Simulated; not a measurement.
# 12 H2 in a periodic box: molecular dynamics, part 2 of 3

Purpose: to see how the packed molecules move, order and perhaps react. The start is relaxed first. Runs: 300 steps of 0.5 fs under a Langevin thermostat at 350 K; 400 steps of 0.5 fs at constant energy, with velocities drawn for 350 K. The molecules were packed at random to 0.124 g/cm³.

DFT LDA, plane waves, PAW, scalar-relativistic, no spin polarisation. Earlier steps stand in the parts before.

**5. The trajectory**

The trajectory, every 22 steps (energies from step 0); msd is the mean square displacement from the start, the centre of mass held:

| time (fs) | T (K) | potential energy change (meV/atom) | msd H (Å²) |
| --- | --- | --- | --- |
| 0.0 | 335 | 0.0 | 0.000 |
| 11.0 | 421 | 1.3 | 0.095 |
| 22.0 | 340 | 2.4 | 0.360 |
| 33.0 | 405 | 5.4 | 0.678 |
| 44.0 | 358 | 3.1 | 0.969 |
| 55.0 | 310 | 7.9 | 1.227 |
| 66.0 | 282 | 3.6 | 1.465 |
| 77.0 | 433 | 0.2 | 1.771 |
| 88.0 | 356 | 8.0 | 2.060 |
| 99.0 | 372 | 2.6 | 2.346 |
| 110.0 | 323 | 1.0 | 2.551 |
| 121.0 | 333 | 3.6 | 2.751 |
| 132.0 | 309 | 5.1 | 3.010 |
| 143.0 | 339 | -0.5 | 3.263 |
| 150.0 | 357 | -0.7 | 3.392 |

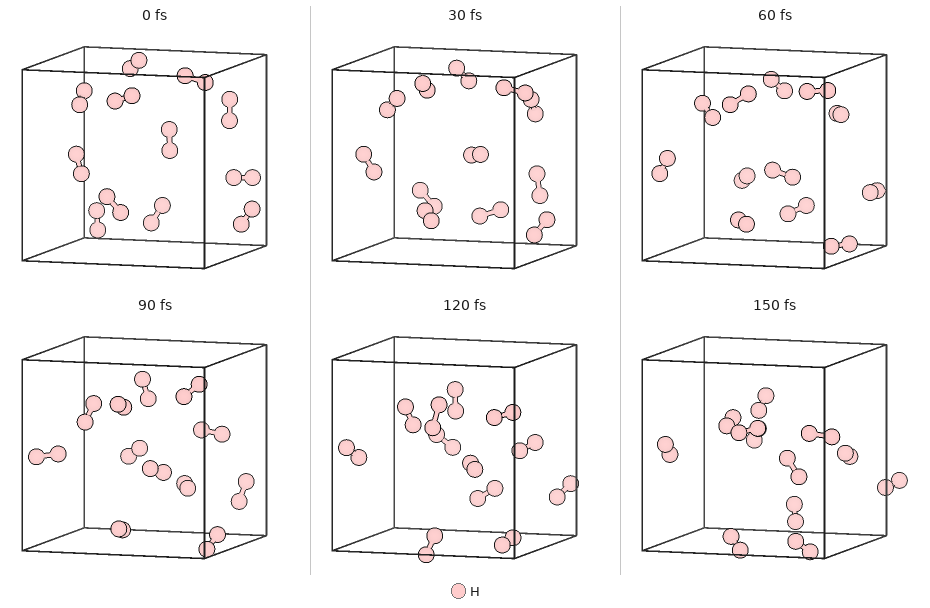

The system at six times, viewed slightly off an axis. Each atom of the cell is drawn once. Atoms are followed across the cell's faces. Sticks are the contacts of the first frame, kept unless stretched by 40 %.

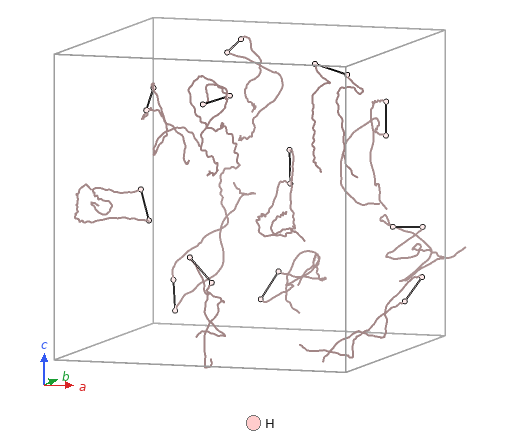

The track of every atom over the whole run, drawn from its starting place (pale balls).

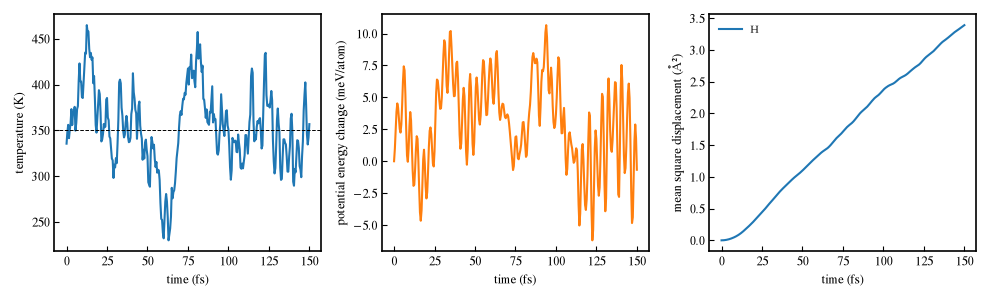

Traces against time; each panel has its own scale. The dashed line is the set temperature.

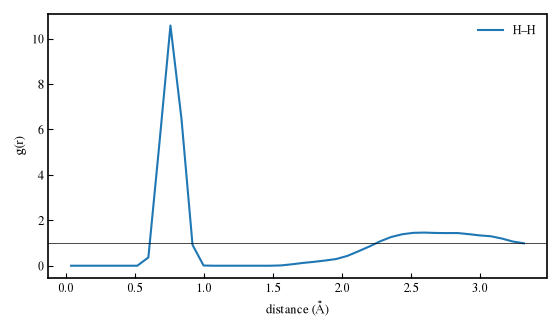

Pair distribution functions over the second half of the run, in bins of 0.08 Å, lightly smoothed, out to 3.4 Å.

First peaks of g(r) (not always the tallest), and, where a minimum follows, the mean number of second-named atoms round a first-named one up to the next minimum:

| pair | peak (Å) | height | minimum (Å) | neighbours |
| --- | --- | --- | --- | --- |
| H–H | 0.76 | 10.6 | 1.08 | 1.0 |

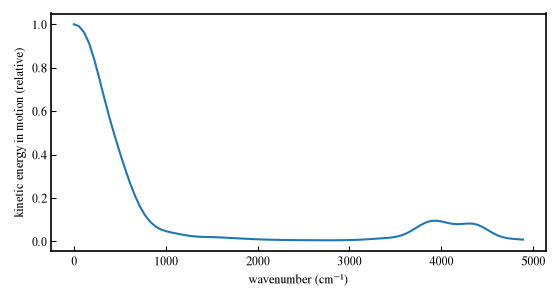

Power spectrum of the mass-weighted velocities; a run of 150 fs resolves no finer than about 440 cm⁻¹.

**6. Frames from the trajectory**

Positions (Å) and forces (eV/Å):

```xyz
24
Lattice="6.868 0.000 0.000 0.000 6.868 0.000 0.000 0.000 6.868" Properties=species:S:1:pos:R:3:forces:R:3 pbc="T T T" time_fs=37.5 T=358 dE=0.1228
H     3.784    4.711    2.943   -0.647    0.537    0.042
H     3.192    5.241    2.889    0.637   -0.605    0.107
H     5.987    0.839    6.221    0.228    0.185   -0.108
H     6.629    1.199    5.959   -0.344   -0.164    0.184
H     3.017    0.319    6.212    0.235    0.829   -0.288
H     3.111    1.092    6.037   -0.027   -0.936    0.097
H     3.213    4.169    6.295   -0.185   -0.416    0.286
H     3.442    4.750    5.872    0.146    0.359   -0.286
H     1.734    1.796    5.319    0.155   -0.102    0.083
H     1.165    2.270    5.141   -0.192    0.267   -0.075
H     5.520    5.315    5.186   -0.204    1.220   -0.858
H     5.415    5.985    4.718    0.191   -1.241    0.854
H     3.135    1.752    1.160   -0.699    0.688    0.153
H     2.562    2.302    1.269    0.712   -0.605   -0.081
H     5.283    7.196    2.227    0.243    0.128    0.186
H     5.410    6.885    1.537    0.354    0.064    0.015
H     0.918    6.868    1.697    0.114   -0.110   -0.124
H     1.565    6.579    1.366   -0.188    0.099    0.107
H     3.362    6.041    0.949    0.061    0.069   -0.067
H     4.018    6.442    1.080   -0.536   -0.241   -0.132
H     0.079    2.194    3.461    0.042    0.049   -0.224
H     0.244    2.443    2.746   -0.097   -0.071    0.143
H    -0.681    3.376    0.495   -0.118   -0.405   -0.312
H    -0.502    3.955    0.942    0.121    0.403    0.297
24
Lattice="6.868 0.000 0.000 0.000 6.868 0.000 0.000 0.000 6.868" Properties=species:S:1:pos:R:3:forces:R:3 pbc="T T T" time_fs=75.0 T=417 dE=0.0457
H     3.997    4.139    2.409   -0.581   -0.214    0.292
H     3.328    3.884    2.744    0.565    0.172   -0.289
H     5.693    0.590    5.848    0.137    0.058   -0.032
H     6.262    1.049    6.098   -0.084   -0.130   -0.145
H     3.244    0.402    5.254   -1.850    0.687   -1.482
H     3.765    0.222    5.695    1.714   -0.592    1.550
H     3.088    4.314    5.785   -0.101   -0.163    0.192
H     3.320    4.750    5.207    0.074    0.110   -0.140
H     1.722    1.897    4.604   -0.455    0.773    1.190
H     1.461    2.341    5.247    0.475   -0.799   -1.122
H     5.334    5.687    4.067    0.398   -0.196   -0.188
H     4.698    6.029    4.288   -0.272    0.190    0.051
H     3.118    1.650    0.915    0.375   -0.427    0.016
H     2.618    2.207    0.847   -0.339    0.447   -0.051
H     5.821    7.685    1.270   -0.098    0.344   -0.490
H     5.941    7.211    1.836    0.103   -0.416    0.503
H     1.382    7.350    2.067   -0.399    0.518   -0.351
H     1.729    6.826    2.469    0.349   -0.540    0.402
H     3.731    5.914    1.206   -0.048   -0.225   -0.068
H     3.782    6.648    1.402    0.020    0.187    0.020
H     0.199    2.214    3.188   -0.012    0.068    0.067
H    -0.460    2.270    2.800    0.016    0.043    0.007
H    -0.954    2.709    0.050    0.430    0.674    0.182
H    -0.514    3.347    0.220   -0.420   -0.569   -0.111
24
Lattice="6.868 0.000 0.000 0.000 6.868 0.000 0.000 0.000 6.868" Properties=species:S:1:pos:R:3:forces:R:3 pbc="T T T" time_fs=112.5 T=342 dE=0.0244
H     3.683    3.660    2.562   -1.041    1.780    0.171
H     4.033    3.040    2.504    1.026   -1.816   -0.185
H     5.816    0.344    5.004   -0.396   -0.342   -0.228
H     6.316    0.814    5.312    0.443    0.400    0.229
H     3.584    0.577    5.246   -0.383   -0.969   -1.684
H     3.383    0.173    4.530    0.492    0.847    1.628
H     2.796    4.598    5.285    0.076    0.191   -0.882
H     2.875    4.808    4.518   -0.091   -0.231    0.861
H     1.744    1.777    4.769    0.044    0.201   -0.091
H     2.091    2.337    4.366   -0.124    0.000    0.136
H     5.376    6.070    3.301   -0.070   -0.134   -0.033
H     4.843    5.534    3.129    0.188    0.092    0.106
H     2.886    1.414   -0.192    0.063    0.225    0.207
H     3.099    1.982    0.294   -0.064   -0.164   -0.091
H     5.724    7.314    1.065    0.351    0.804    0.868
H     5.974    7.846    1.627   -0.346   -0.816   -0.878
H     1.346    6.986    3.038    0.244    0.090   -0.114
H     2.059    7.214    2.817   -0.324   -0.144    0.079
H     3.884    6.097    1.574   -0.456    0.248   -0.234
H     3.228    6.447    1.318    0.429   -0.270    0.107
H    -0.019    2.801    2.793   -0.164   -0.174    0.130
H    -0.408    2.275    3.209    0.122    0.175   -0.106
H    -1.316    2.725   -0.096   -0.074   -0.642   -0.267
H    -1.247    3.406    0.201    0.054    0.649    0.271
24
Lattice="6.868 0.000 0.000 0.000 6.868 0.000 0.000 0.000 6.868" Properties=species:S:1:pos:R:3:forces:R:3 pbc="T T T" time_fs=150.0 T=357 dE=-0.0160
H     4.274    2.970    2.998    0.968   -0.551   -1.359
H     4.791    2.731    2.381   -1.199    0.503    1.360
H     5.985    0.362    4.273    1.005    0.398   -0.158
H     6.742    0.642    4.146   -1.125   -0.522    0.231
H     3.905    0.769    4.321    0.427    0.316    0.126
H     3.383    0.226    4.207   -0.129   -0.265   -0.005
H     2.681    5.281    4.902    0.245    1.529    1.236
H     2.596    4.739    4.437   -0.231   -1.431   -1.258
H     2.203    3.038    4.365    0.039    0.200    0.072
H     2.217    2.303    4.157    0.089   -0.319   -0.107
H     5.704    5.695    2.793    0.028    0.248   -0.045
H     5.782    4.965    3.000    0.042   -0.343    0.037
H     3.034    1.400   -0.169   -0.083    0.011    0.024
H     2.546    1.817    0.254    0.001   -0.036   -0.024
H     6.493    7.321    1.514   -0.345   -0.765   -0.246
H     6.793    7.977    1.703    0.250    0.685    0.160
H     1.872    6.826    3.502   -0.211    0.184   -0.225
H     1.543    7.343    3.013    0.030   -0.215    0.184
H     3.401    6.316    0.904   -0.098    0.222    0.271
H     3.604    5.847    0.348    0.136   -0.286   -0.263
H    -0.103    2.838    2.969    0.157   -0.924    0.733
H    -0.043    2.153    3.416   -0.051    1.292   -0.731
H    -2.205    2.755    0.050    0.147    0.247   -0.186
H    -1.844    3.294   -0.376   -0.093   -0.178    0.172
```

Reading of run 1. Against a set 350 K the second half averages 357 K with a spread of 37 K (in equilibrium 24 atoms would scatter by about 58 K, over a far longer run). Over the second half H atoms stand 1.6 Å (root mean square) from where they began, and the farthest move is 4.0 Å.

**7. Run 2**

400 steps of 0.5 fs at constant energy, with velocities drawn for 350 K, starting from the last frame of an earlier run, with new velocities.

input.yaml reads:

```yaml
accuracy: low
crystal:
  lattice:
    - [6.868285, 0.0, 0.0]
    - [0.0, 6.868285, 0.0]
    - [0.0, 0.0, 6.868285]
  atoms:
    - { symbol: H, position: [0.62229761, 0.43249421, 0.43644751] }
    - { symbol: H, position: [0.69756058, 0.39768489, 0.34667319] }
    - { symbol: H, position: [0.87143316, 0.05267434, 0.6221476] }
    - { symbol: H, position: [0.98168323, 0.09351639, 0.60371113] }
    - { symbol: H, position: [0.56858218, 0.11194775, 0.62914065] }
    - { symbol: H, position: [0.49262299, 0.03295016, 0.61255458] }
    - { symbol: H, position: [0.39034088, 0.76897565, 0.71374044] }
    - { symbol: H, position: [0.37799617, 0.68997634, 0.64605018] }
    - { symbol: H, position: [0.32071051, 0.44232923, 0.63552678] }
    - { symbol: H, position: [0.32275828, 0.3352909, 0.6052732] }
    - { symbol: H, position: [0.83045435, 0.82924097, 0.40672955] }
    - { symbol: H, position: [0.84185164, 0.72284622, 0.4368654] }
    - { symbol: H, position: [0.4417281, 0.2038808, -0.02462114] }
    - { symbol: H, position: [0.37076081, 0.26448715, 0.03702165] }
    - { symbol: H, position: [0.94532112, 1.0659605, 0.2203699] }
    - { symbol: H, position: [0.9889776, 1.16149259, 0.24792542] }
    - { symbol: H, position: [0.27263437, 0.99388373, 0.50988531] }
    - { symbol: H, position: [0.22468688, 1.06907419, 0.43872311] }
    - { symbol: H, position: [0.49524876, 0.91962066, 0.13168015] }
    - { symbol: H, position: [0.52475094, 0.85129501, 0.05065359] }
    - { symbol: H, position: [-0.01499729, 0.41322396, 0.43235112] }
    - { symbol: H, position: [-0.00627659, 0.31347626, 0.49734475] }
    - { symbol: H, position: [-0.32109689, 0.40112337, 0.00735373] }
    - { symbol: H, position: [-0.26846369, 0.47959133, -0.05479531] }
basis:
  ecutwfc: 420.0
kpoints:
  mp_grid: { grid: [1, 1, 1] }
hamiltonian:
  xc: lda
scf:
  occupations: { method: fermi_dirac, width: 0.05 }
  lower_state_search: "off"
md:
  timestep: 0.5
  n_steps: 400
  ensemble: nve
  temperature: 350.0
  initial_velocities: maxwell_boltzmann
  seed: 302232
```

Started as:

```console
$ dft run input.yaml --threads 1 --pin off --max-ram 3072MiB --backend cpu --events-out ev --progress --plain --runs-dir out
```

Log, cut to the lines that bear on the results:

```text
Warning: md: disabling space-group detection — thermal motion breaks the input geometry's symmetry, so no spatial operation reduces the k-mesh or symmetrises the density; time reversal is kept, so that k and −k are solved as one point where they differ and the mesh holds both, and exact [...]
Warning: RAYON_NUM_THREADS=1 ignored (pool sized by the plan → 1); use --threads N
[...]
Pseudopotentials: kind: paw
Pseudopotential: H, paw, valence charge 1, recommended cutoff 420 eV (normal), H.paw
Functional definition: SPW92
[...]
Crystal: 24 atoms, lattice volume = 324.000 Å³
[...]
md step     6: t =     3.00 fs  T =   387.5 K  F+E_penalty+E_count = -372.07038548 eV  E_kin = 1.151892 eV  conserved = -370.91849395 eV  (3 SCF iters)
[...]
md step     9: t =     4.50 fs  T =   327.0 K  F+E_penalty+E_count = -371.88382289 eV  E_kin = 0.972055 eV  conserved = -370.91176780 eV  (3 SCF iters)
[...]
md step    12: t =     6.00 fs  T =   354.9 K  F+E_penalty+E_count = -371.97065110 eV  E_kin = 1.055057 eV  conserved = -370.91559419 eV  (3 SCF iters)
md step    13: t =     6.50 fs  T =   366.7 K  F+E_penalty+E_count = -372.00640636 eV  E_kin = 1.090084 eV  conserved = -370.91632235 eV  (3 SCF iters)
```

**8. More of the same log: dynamics from the last frame of the run before**

Output, continued, cut to the lines that bear on the results:

```text
md step    14: t =     7.00 fs  T =   370.9 K  F+E_penalty+E_count = -372.01919067 eV  E_kin = 1.102603 eV  conserved = -370.91658810 eV  (3 SCF iters)
[...]
md step    26: t =    13.00 fs  T =   334.6 K  F+E_penalty+E_count = -371.90756238 eV  E_kin = 0.994897 eV  conserved = -370.91266509 eV  (3 SCF iters)
[...]
  atom   4  H     -0.10204167    -0.35504503     0.35010819
  atom   5  H      0.39712376    -1.14975525     0.97778908
  atom   6  H     -0.37371109     0.99872799    -0.95414874
  atom   7  H      0.15536186     0.72842117    -0.96731368
  atom   8  H     -0.10831646    -0.69151260     0.98619091
[...]
--- MD trajectory: 400 steps, t = 0.0 → 200.0 fs ---
  final state: T = 371.5 K   F+E_penalty+E_count = -372.02188665 eV   E_kin = 1.104404 eV
  conserved energy: peak-to-peak 8.017e-3 eV (3.341e-4 eV/atom) over 200.0 fs
```

Wall time 2.5 min (1 thread of Arm Neoverse V1, shared host); peak memory 0.29 GiB.

**9. The trajectory**

The trajectory, every 29 steps (energies from step 0); msd is the mean square displacement from the start, the centre of mass held:

| time (fs) | T (K) | potential energy change (meV/atom) | total energy change (meV/atom) | msd H (Å²) |
| --- | --- | --- | --- | --- |
| 0.0 | 350 | 0.0 | 0.00 | 0.000 |
| 14.5 | 370 | -2.6 | -0.08 | 0.146 |
| 29.0 | 321 | 3.7 | 0.09 | 0.515 |
| 43.5 | 367 | -2.2 | -0.13 | 0.957 |
| 58.0 | 316 | 4.2 | 0.01 | 1.388 |
| 72.5 | 324 | 3.2 | 0.01 | 1.682 |
| 87.0 | 369 | -2.4 | -0.11 | 1.899 |
| 101.5 | 274 | 9.6 | 0.14 | 2.194 |
| 116.0 | 386 | -4.7 | -0.19 | 2.474 |
| 130.5 | 344 | 0.8 | 0.09 | 2.808 |
| 145.0 | 335 | 1.8 | -0.02 | 3.296 |
| 159.5 | 363 | -1.7 | -0.11 | 3.893 |
| 174.0 | 331 | 2.5 | 0.10 | 4.495 |
| 188.5 | 379 | -3.7 | -0.13 | 5.053 |
| 200.0 | 371 | -2.8 | -0.12 | 5.474 |

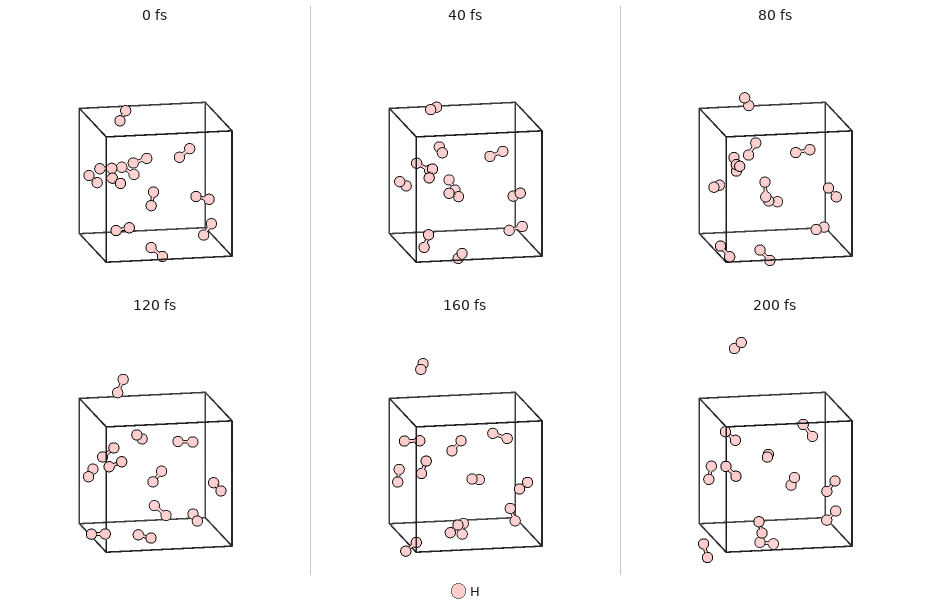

Six frames of the run, seen slightly off an axis. Each atom of the cell is drawn once. Atoms are followed across the cell's faces. Sticks are the contacts of the first frame, kept unless stretched by 40 %.

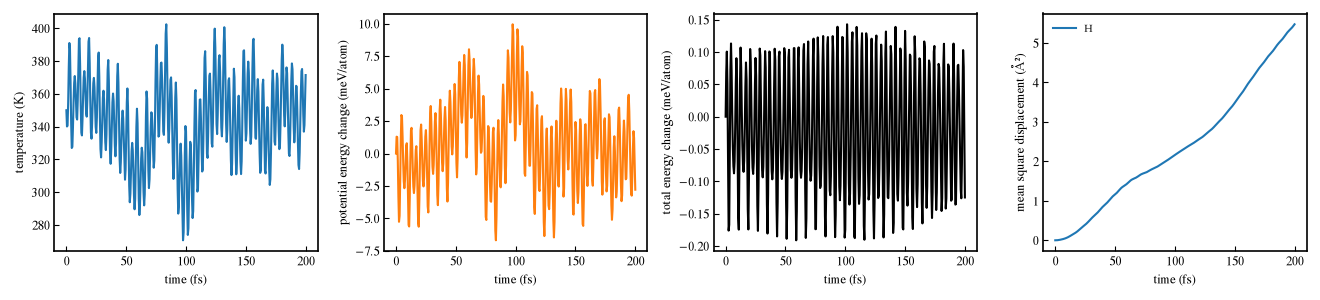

Time series of the run, each on its own scale.

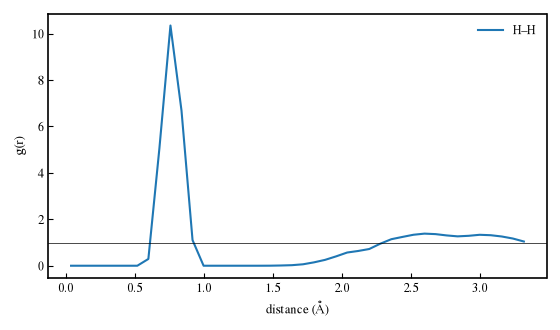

Pair distribution functions over the second half of the run, in bins of 0.08 Å, lightly smoothed, out to 3.4 Å.

First peaks of g(r) (not always the tallest), and, where a minimum follows, the mean number of second-named atoms round a first-named one up to the next minimum:

| pair | peak (Å) | height | minimum (Å) | neighbours |
| --- | --- | --- | --- | --- |
| H–H | 0.76 | 10.3 | 1.00 | 1.0 |

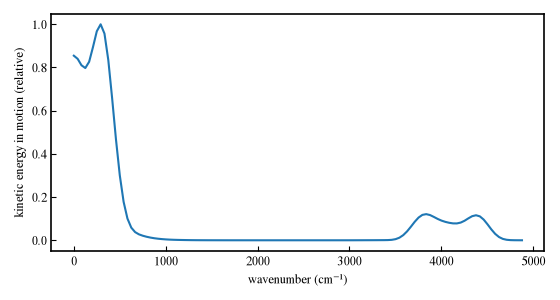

Power spectrum of the mass-weighted velocities; a run of 200 fs resolves no finer than about 330 cm⁻¹.

Maxima of the velocity power spectrum (cm⁻¹, relative height; resolution about 330 cm⁻¹): 290 (100), 3840 (12), 4380 (12).

[end of part 2 of 3]
